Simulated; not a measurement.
# What a change does: geometry relaxation on C2Ti2

System: C2Ti2, multiplicity 5.
Method of run A: UKS PBE0-D4/def2-SVP.

The geometry: PBE0-D4/def2-SVP start. Text and figures count atoms from 1; the logs count them from 0 in places.

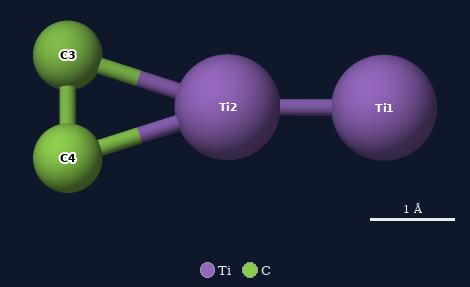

Figure 1. The starting structure (ball-and-stick view, seen at a tilt; atoms are numbered from 1 in the order of the input). Sticks mark near contacts. Bond lengths as drawn: C–C 1.28 Å, C–Ti 2.02 Å and Ti–Ti 1.88 Å.

### The input, run A
```yaml
crystal:
  periodic: [false, false, false]
  atoms:
    - {symbol: Ti, position_ang: [-0.816691, -0.563588, -2.149448]}
    - {symbol: Ti, position_ang: [-0.168810, -0.116792, -0.443590]}
    - {symbol: C, position_ang: [0.208714, -0.179714, 1.541267]}
    - {symbol: C, position_ang: [0.776778, 0.860104, 1.051781]}
basis:
  gaussian: {orbitals: def2-SVP}
magnetization: {spin_polarized: true, initial_magnetization: 4}
hamiltonian: {xc: pbe0, dispersion: d4}
scf: {omitted_lower_state_checks: [starts]}
output: {orbitals: {seedname: orbitals}}
relax: {f_tol: 0.02, max_steps: 100}
```

Launched with:
```bash
dft run in.yaml --threads 4 --pin off --events-out ev --progress --plain --max-ram 3916MiB
```

Hardware: 4 threads of Intel Xeon, 15 GiB of memory available, shared host.

### Output, shortened to warnings, some set-up lines, iterations and results (run A)
```
[...]
mean field evaluation 1: about -48259.5889 eV, gradient 5.2e1 eV
mean field evaluation 2: about -47744.6884 eV, gradient 2.4e2 eV
mean field evaluation 4: about -48244.5013 eV, gradient 7.7e1 eV
mean field evaluation 8: about -48273.7241 eV, gradient 2.4e-1 eV
mean field evaluation 16: about -48273.7837 eV, gradient 2.8e-5 eV
[... 52 lines ...]
relax step  29: F+E_penalty+E_count = -48276.94615482 eV  Δ(F+E_penalty+E_count) = +4.317e-3 eV  max|allowed force component| = 4.169e-1 eV/Å  Δτ_max = 0.0487 Å  (260 SCF …
relax step  30: F+E_penalty+E_count = -48276.95134737 eV  Δ(F+E_penalty+E_count) = -8.756e-4 eV  max|allowed force component| = 3.135e-2 eV/Å  Δτ_max = 0.0071 Å  (138 SCF …
mean field evaluation 800: about -48276.7931 eV, gradient 2.8e-1 eV
relax step  31: F+E_penalty+E_count = -48276.95141683 eV  Δ(F+E_penalty+E_count) = -6.946e-5 eV  max|allowed force component| = 2.463e-2 eV/Å  Δτ_max = 0.0040 Å  (132 SCF …
relax step  32: F+E_penalty+E_count = -48276.95142879 eV  Δ(F+E_penalty+E_count) = -1.196e-5 eV  max|allowed force component| = 5.140e-3 eV/Å  Δτ_max = 0.0007 Å  (214 SCF …
these checks for a lower state are left out or cut short: starts
1129 factors; integrals over basis functions are off by at most 7.2e-4 eV
mean field -48276.84068051 eV, -1774.1411717907 hartree, gradient 1.0e-7 eV, S^2 6.044567; 0 other end points of the search recorded, 0 dependent functions left out
the calculation of the forces begins
reference -48276.84071735 eV, -1774.1411731445 hartree; 30, 26 occupied and 60, 64 virtual orbitals, 1129 factors
Total energy: -48276.95146563 eV, -1774.1452430690 hartree
Atom 0 at    -0.826862     0.273605    -1.592975 Å, force    -0.000461    -0.001232    -0.003303 eV/Å
Atom 1 at     0.870785    -1.089891    -0.098897 Å, force     0.000795    -0.001007    -0.000363 eV/Å
Atom 2 at     0.327218     0.184100     1.334762 Å, force    -0.000525    -0.000398    -0.001475 eV/Å
Atom 3 at    -0.371150     0.632196     0.357120 Å, force     0.000191     0.002636     0.005140 eV/Å
Dipole moment:     0.061489    -0.470779    -0.985588 e Å
Checks for a lower state left out: starts
```

Run B used a changed input.

### The two runs side by side

```csv
quantity,run A,run B
outcome,converged,converged
total energy (hartree),−1774.145243,−1774.130454
HOMO (eV),−4.26,−4.27
LUMO (eV),−1.98,−1.77
dipole moment (D),5.25,5.09
⟨S²⟩,6.045,3.248
largest force (eV/Å),0.006,0.010
basis functions,90,90
wall time (shared host),4 min,3.6 min
```

What was changed in the input?

The change (lines with − go, lines with + come):
```diff
-magnetization: {spin_polarized: true, initial_magnetization: 4}
+magnetization: {spin_polarized: true, initial_magnetization: 2}
```

With the same method and basis, run B lies 9.3 kcal/mol higher. The LUMO goes from −1.98 to −1.77 eV. The dipole moment goes from 5.25 to 5.09 D.

### Output, shortened to warnings, some set-up lines, iterations and results (run B)
```
[...]
mean field evaluation 1: about -48259.5494 eV, gradient 5.2e1 eV
mean field evaluation 2: about -47646.3835 eV, gradient 2.6e2 eV
mean field evaluation 4: about -48255.9323 eV, gradient 5.9e1 eV
mean field evaluation 8: about -48274.1092 eV, gradient 5.1e-1 eV
mean field evaluation 16: about -48274.2006 eV, gradient 7.5e-2 eV
[... 45 lines ...]
relax step  26: F+E_penalty+E_count = -48276.54820192 eV  Δ(F+E_penalty+E_count) = -2.626e-3 eV  max|allowed force component| = 3.041e-2 eV/Å  Δτ_max = 0.0094 Å  (210 SCF …
relax step  27: F+E_penalty+E_count = -48276.54842391 eV  Δ(F+E_penalty+E_count) = -2.220e-4 eV  max|allowed force component| = 2.485e-2 eV/Å  Δτ_max = 0.0033 Å  (203 SCF …
mean field evaluation 672: about -48276.4380 eV, gradient 1.1e-5 eV
relax step  28: F+E_penalty+E_count = -48276.54894288 eV  Δ(F+E_penalty+E_count) = -5.190e-4 eV  max|allowed force component| = 3.704e-2 eV/Å  Δτ_max = 0.0160 Å  (207 SCF …
relax step  29: F+E_penalty+E_count = -48276.54899179 eV  Δ(F+E_penalty+E_count) = -4.891e-5 eV  max|allowed force component| = 7.785e-3 eV/Å  Δτ_max = 0.0024 Å  (194 SCF …
these checks for a lower state are left out or cut short: starts
1129 factors; integrals over basis functions are off by at most 7.1e-4 eV
mean field -48276.43803338 eV, -1774.1263747817 hartree, gradient 1.9e-7 eV, S^2 3.248103; 0 other end points of the search recorded, 0 dependent functions left out
the calculation of the forces begins
reference -48276.43807279 eV, -1774.1263762301 hartree; 29, 27 occupied and 61, 63 virtual orbitals, 1129 factors
Total energy: -48276.54903120 eV, -1774.1304538763 hartree
Atom 0 at    -0.896415    -0.264032    -1.202858 Å, force    -0.000735    -0.000400    -0.001539 eV/Å
Atom 1 at     1.329007    -0.601224    -0.210746 Å, force     0.005122    -0.006330    -0.003549 eV/Å
Atom 2 at    -0.718310     0.038054     0.806073 Å, force     0.003397     0.003052     0.000301 eV/Å
Atom 3 at     0.285709     0.827212     0.607540 Å, force    -0.007785     0.003678     0.004786 eV/Å
Dipole moment:     0.161640    -0.489652    -0.925470 e Å
Checks for a lower state left out: starts
```

For run B: ⟨S²⟩ is 3.25 against 2.00 for a pure state: the solution is spin-contaminated.
